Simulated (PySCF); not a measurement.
## Geometry relaxation of BF

System: BF (Boron monofluoride), SMILES [B]F.
Method: PBE0-D3(BJ)/def2-SVP geometry optimisation, gas phase (PySCF 2.14.0).

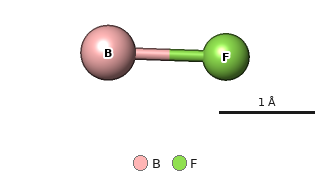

The starting structure (ball-and-stick view, seen at a tilt). Bond lengths as drawn: B–F 1.24 Å.

**Results in brief**

| quantity | value |
| --- | --- |
| outcome | converged |
| total energy | −124.427314 hartree |
| dipole moment | 1.20 D |
| point group | C*v |
| hardware | 1 CPU thread, shared host |
| wall time | 0.7 s |
| peak memory | 0.23 GiB |

**Input file**
```
{"job": {"xc": "PBE0", "basis": "def2-SVP", "d3": "d3bj", "grid": 1, "kind": "geom"}, "charge": 0, "multiplicity": 1}
B      0.624750    -0.005020    -0.006600
F     -0.619230     0.007560    -0.021700
```

The first line tells a small driver script what to run in PySCF; the rest is the geometry in Å.

Launched with:
```bash
OMP_NUM_THREADS=1 python <driver script> task.json out
```

**What the program printed**
```
step   0  E = -124.42695300  max force = 0.020574
step   1  E = -124.42727583  max force = 0.006401
step   2  E = -124.42731371  max force = 0.000391
step   3  E = -124.42731438  max force = 0.000035
optimisation converged
```

**Trajectory as extended XYZ (Å, eV, eV/Å), 4 frames, from step=0 to step=3**
```
2
Properties=species:S:1:pos:R:3:forces:R:3 step=0 energy=-3385.82985
B     0.6248   -0.0050   -0.0066    1.0580  -0.0120   0.0144
F    -0.6192    0.0076   -0.0217   -1.0580   0.0120  -0.0144
2
Properties=species:S:1:pos:R:3:forces:R:3 step=1 energy=-3385.83863
B     0.6311   -0.0057   -0.0058    0.3292  -0.0050   0.0059
F    -0.6256    0.0082   -0.0225   -0.3292   0.0050  -0.0059
2
Properties=species:S:1:pos:R:3:forces:R:3 step=2 energy=-3385.83966
B     0.6340   -0.0066   -0.0047    0.0201  -0.0017   0.0020
F    -0.6284    0.0092   -0.0236   -0.0201   0.0017  -0.0020
2
Properties=species:S:1:pos:R:3:forces:R:3 step=3 energy=-3385.83968
B     0.6341   -0.0074   -0.0039   -0.0007  -0.0015   0.0018
F    -0.6286    0.0099   -0.0244    0.0007   0.0015  -0.0018
```

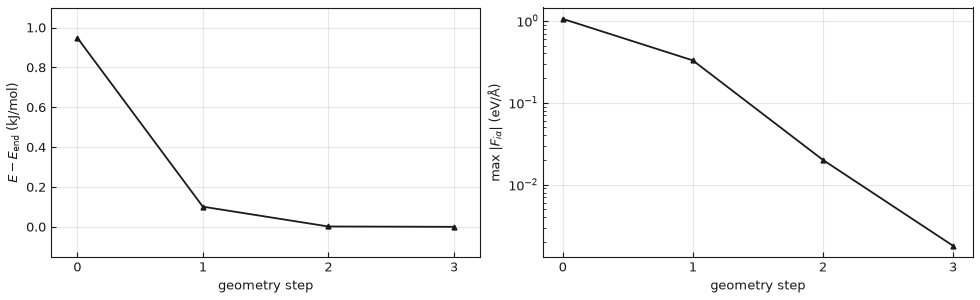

Progress of the relaxation, step by step (steps are counted from 0). The largest moves after the best rigid fit, 0.009 Å, are those of B1 and F2. Largest moves by element: F 0.009 Å, B 0.009 Å. Distances before and after: B1–F2 1.244 → 1.263 Å. After 3 geometry steps the energy has fallen by 0.95 kJ/mol. The largest force component goes from 1.1 to 0.0018 eV/Å. (Atoms are counted from 1 in the order of the input.)
